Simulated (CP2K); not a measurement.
# C3H6Se (SMILES CC1C[Se]1): PM6

What is the energy difference between two shapes of C3H6Se at PM6? 

Program for the calculation: CP2K 2026.2.

2 further runs of the same task are left out: 2 set aside as unsound or not needed.

## (1) The molecule

C3H6Se: 10 atoms, total charge 0, spin state singlet. As SMILES, `CC1C[Se]1`. The shape comes from GFN2-xTB, which is rough for such elements, and wasn't checked as a minimum.

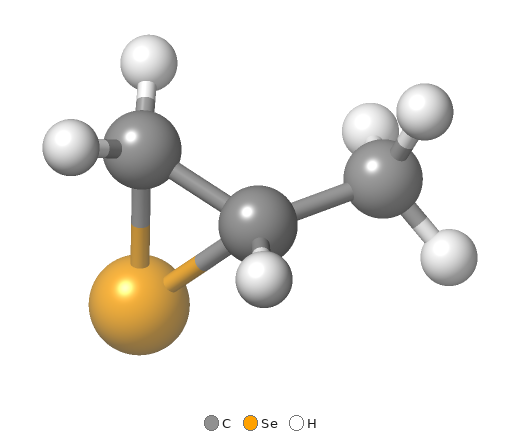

The structure, seen from a chosen angle (carbon grey, selenium orange, hydrogen white).

## (2) Energy and forces at PM6

qs.inp reads:

```
&GLOBAL
    PROJECT_NAME qs
    RUN_TYPE ENERGY_FORCE
    PRINT_LEVEL MEDIUM
&END
&FORCE_EVAL
    METHOD QS
    &DFT
        CHARGE 0
        MULTIPLICITY 1
        &QS
            METHOD PM6
            EPS_DEFAULT 1.0E-10
            &SE
                &COULOMB
                    CUTOFF [angstrom] 50
                    RC_RANGE [angstrom] 0
                &END
                &EXCHANGE
                    CUTOFF [angstrom] 50
                    RC_RANGE [angstrom] 0
                &END
            &END
        &END
        &POISSON
            PERIODIC NONE
            POISSON_SOLVER ANALYTIC
        &END
        &SCF
            SCF_GUESS ATOMIC
            EPS_SCF 1.0E-07
            MAX_SCF 80
            ADDED_MOS 4
            &DIAGONALIZATION
                ALGORITHM STANDARD
            &END
            &MIXING
                METHOD DIRECT_P_MIXING
                ALPHA 0.4
            &END
        &END
        &PRINT
            &MOMENTS
                PERIODIC F
                REFERENCE COM
                MAX_MOMENT 1
            &END
            &MO ON
                ENERGIES T
                OCCUPATION_NUMBERS T
                NDIGITS 6
                &EACH
                    QS_SCF 0
                &END
                ADD_LAST NUMERIC
            &END
            &HIRSHFELD OFF
            &END
        &END
    &END
    &SUBSYS
        &CELL
            ABC [angstrom] 13.4 13.7 12.8
            PERIODIC NONE
        &END
        &COORD
            C     -0.749620     1.005740     0.126600
            C      0.116800    -0.030370    -0.525470
            C      0.891500    -0.976460     0.292620
            Se    -0.582490    -1.878330    -0.624690
            H     -1.531730     1.339910    -0.551920
            H     -1.214730     0.606170     1.025720
            H     -0.142310     1.868780     0.401650
            H      0.560190     0.274920    -1.468890
            H      0.777850    -0.930620     1.368590
            H      1.874530    -1.279730    -0.044210
        &END
        &TOPOLOGY
            &CENTER_COORDINATES
            &END
        &END
    &END
    &PRINT
        &FORCES ON
        &END
    &END
&END
```

Launch:

```console
$ OMP_NUM_THREADS=1 cp2k.psmp -i qs.inp -o qs.out
```

Output:

```text
CP2K| version string:                                       CP2K version 2026.2
[...]
 GLOBAL| Method name                                                        CP2K
[...]
 GLOBAL| Run type                                                   ENERGY_FORCE
[...]
                             - Atoms:                                         10
[...]
                             - Spherical basis functions:                     22
[...]
 Number of electrons:                                                         24
[...]
     1 P_Mix/Diag. 0.40E+00    0.0     0.80326001       -15.4644651967 -1.55E+01
[...]
    21 DIIS/Diag.  0.28E-07    0.0     0.00000008       -21.6815480169 -3.55E-14
  *** SCF run converged in    21 steps ***
  Core-core repulsion energy [eV]:                           1450.01278169349985
  Core Hamiltonian energy [eV]:                              -915.92711054955328
  Two-electron integral energy [eV]:                        -2248.14119367436751
  Electronic energy [eV]:                                   -2039.99770738673715
  Total energy [eV]:                                         -589.98492569323741
  Atomic reference energy [eV]:                               590.50313701308835
  Heat of formation [kcal/mol]:                                11.95023787527037
[...]
 SE_DIPOLE| Moment [Debye]         -0.74562225      -1.74975989      -0.50164502
 SE_DIPOLE| Derivative [a.u.]       0.00000000       0.00000000       0.00000000
 ENERGY| Total FORCE_EVAL ( QS ) energy [hartree]            -21.681548016937271
 FORCES| Atomic forces [hartree/bohr]
 FORCES|   Atom     x               y               z               |f|
 FORCES|      1  6.95379549E-03 -5.65293929E-03 -4.11658225E-03   9.86190873E-03
 FORCES|      2 -4.49009841E-03  1.20188081E-03 -4.03990647E-03   6.15843694E-03
 FORCES|      3 -2.67407510E-03 -6.12061783E-03  1.18133357E-03   6.78293368E-03
 FORCES|      4 -1.06282354E-02 -1.27488795E-02 -4.83212240E-03   1.72870681E-02
 FORCES|      5 -5.21431686E-03  3.58689716E-03 -1.78818873E-03   6.57666712E-03
 FORCES|      6 -5.33035914E-03  2.97771345E-03  6.79101780E-03   9.13221927E-03
 FORCES|      7  9.06479433E-04  5.53591362E-03  2.56979828E-03   6.17024374E-03
 FORCES|      8  4.33737372E-03  9.29580513E-03 -7.78612176E-03   1.28782179E-02
 FORCES|      9  7.09869968E-03  9.71641896E-04  8.17189015E-03   1.08680915E-02
 FORCES|     10  9.04073662E-03  9.52584591E-04  3.84888182E-03   9.87199206E-03
 FORCES| Sum    -9.71445147E-16 -4.02455846E-16  1.94289029E-16
 FORCES| Total atomic force                                       1.06931034E-15
[...]
```

Wall time 0.84 s (1 thread of Intel Xeon 6975P-C (Granite Rapids), shared host); peak memory 0.19 GiB.

## (3) The distorted shape

job.inp reads:

```
&GLOBAL
 PROJECT_NAME job
 RUN_TYPE ENERGY_FORCE
 PRINT_LEVEL MEDIUM
&END GLOBAL

&FORCE_EVAL
 METHOD QUICKSTEP
 &DFT
  &QS
   METHOD PM6
   EPS_DEFAULT 1.0E-10
   &SE
    &COULOMB
     CUTOFF [angstrom] 50
     RC_RANGE [angstrom] 0
    &END COULOMB
    &EXCHANGE
     CUTOFF [angstrom] 50
     RC_RANGE [angstrom] 0
    &END EXCHANGE
   &END SE
  &END QS
  &POISSON
   PERIODIC NONE
   POISSON_SOLVER ANALYTIC
  &END POISSON
  &SCF
   SCF_GUESS ATOMIC
   EPS_SCF 1.0E-07
   MAX_SCF 80
   ADDED_MOS 4
   &DIAGONALIZATION
    ALGORITHM STANDARD
   &END DIAGONALIZATION
   &MIXING
    METHOD DIRECT_P_MIXING
    ALPHA 0.4
   &END MIXING
  &END SCF
  &PRINT
   &MOMENTS
    PERIODIC F
    REFERENCE COM
    MAX_MOMENT 1
   &END MOMENTS
   &MO ON
    ENERGIES T
    OCCUPATION_NUMBERS T
    NDIGITS 6
    &EACH
     QS_SCF 0
    &END EACH
    ADD_LAST NUMERIC
   &END MO
   &HIRSHFELD OFF
   &END HIRSHFELD
  &END PRINT
 &END DFT
 &SUBSYS
  &CELL
   ABC 13.5 13.8 12.9
   PERIODIC NONE
  &END CELL
  &COORD
   C     -0.707666     0.980255     0.134710
   C      0.132740    -0.027964    -0.621553
   C      1.017046    -0.959957     0.133400
   Se    -0.568107    -1.810262    -0.552011
   H     -1.480532     1.270052    -0.482419
   H     -1.327285     0.539200     1.094570
   H     -0.208720     1.983589     0.329532
   H      0.574507     0.299548    -1.610316
   H      0.801676    -0.976479     1.313395
   H      2.000654    -1.296021    -0.026006
  &END COORD
  &TOPOLOGY
   &CENTER_COORDINATES
   &END CENTER_COORDINATES
  &END TOPOLOGY
 &END SUBSYS
 &PRINT
  &FORCES ON
  &END FORCES
 &END PRINT
&END FORCE_EVAL
```

Launch:

```console
$ OMP_NUM_THREADS=1 cp2k.psmp job.inp > job.out
```

Output:

```text
CP2K| version string:                                       CP2K version 2026.2
[...]
 GLOBAL| Method name                                                        CP2K
[...]
 GLOBAL| Run type                                                   ENERGY_FORCE
[...]
                             - Atoms:                                         10
[...]
                             - Spherical basis functions:                     22
[...]
 Number of electrons:                                                         24
[...]
     1 P_Mix/Diag. 0.40E+00    0.0     0.83319916       -15.5700117798 -1.56E+01
[...]
    18 DIIS/Diag.  0.84E-07    0.0     0.00000009       -21.6524849642 -1.49E-13
  *** SCF run converged in    18 steps ***
  Core-core repulsion energy [eV]:                           1439.50335412076356
  Core Hamiltonian energy [eV]:                              -913.84904677122358
  Two-electron integral energy [eV]:                        -2229.69677431965920
  Electronic energy [eV]:                                   -2028.69743393105318
  Total energy [eV]:                                         -589.19407981028951
  Atomic reference energy [eV]:                               590.50313701308835
  Heat of formation [kcal/mol]:                                30.18757863159144
[...]
 SE_DIPOLE| Moment [Debye]         -0.35856294      -1.48771755      -0.66870147
 SE_DIPOLE| Derivative [a.u.]       0.00000000       0.00000000       0.00000000
 ENERGY| Total FORCE_EVAL ( QS ) energy [hartree]            -21.652484964241587
 FORCES| Atomic forces [hartree/bohr]
 FORCES|   Atom     x               y               z               |f|
 FORCES|      1  1.84711653E-03 -7.77260009E-03  3.25736953E-02   3.35390932E-02
 FORCES|      2  2.26639818E-02  2.30536575E-02  6.83687098E-03   3.30434562E-02
 FORCES|      3 -2.82383980E-02 -7.52168662E-04  6.37563101E-02   6.97340660E-02
 FORCES|      4 -2.32173340E-02 -4.00488410E-02 -1.96628082E-02   5.02949330E-02
 FORCES|      5 -3.22093853E-02  1.22198098E-02 -2.18233454E-02   4.07802238E-02
 FORCES|      6  3.69429843E-02  2.01871984E-02 -3.61665788E-02   5.55007071E-02
 FORCES|      7 -1.13008469E-03 -2.42621255E-02  6.01320493E-03   2.50217197E-02
 FORCES|      8 -9.83144682E-03  4.71060921E-03  1.13719037E-02   1.57533292E-02
 FORCES|      9  1.99035984E-02  9.39295588E-03 -3.23665154E-02   3.91404161E-02
 FORCES|     10  1.32689678E-02  3.27150448E-03 -1.05327372E-02   1.72541821E-02
 FORCES| Sum    -1.52655666E-16  1.54737334E-15 -5.55111512E-17
 FORCES| Total atomic force                                       1.55587580E-15
[...]
```

Run time: 0.86 s. Hardware: 1 thread of Intel Xeon 6975P-C (Granite Rapids), shared host; peak memory 0.19 GiB.

## (4) Summary of results

At PM6:

```
                                                  quantity          value
                                 first shape: total energy   -21.68155 Eh
                                first shape: dipole moment         1.97 D
                                  first shape: HOMO energy       -8.41 eV
                                  first shape: LUMO energy       -0.05 eV
                                first shape: HOMO–LUMO gap        8.36 eV
    first shape: heat of formation at this unrelaxed shape  12.0 kcal/mol
                     first shape: largest force on an atom     0.889 eV/Å
                             distorted shape: total energy   -21.65248 Eh
                            distorted shape: dipole moment         1.67 D
                              distorted shape: HOMO energy       -8.32 eV
                              distorted shape: LUMO energy        0.12 eV
                            distorted shape: HOMO–LUMO gap        8.44 eV
distorted shape: heat of formation at this unrelaxed shape  30.2 kcal/mol
                 distorted shape: largest force on an atom     3.586 eV/Å
                    energy change with the atoms displaced       0.791 eV
```

**Reading.** With the atoms displaced the energy rises by 0.79 eV (18.2 kcal/mol). The first shape isn't relaxed at this level, so the change isn't measured from a minimum. The largest force (first shape) is 0.89 eV/Å: the shape isn't a stationary point for this species at this level.
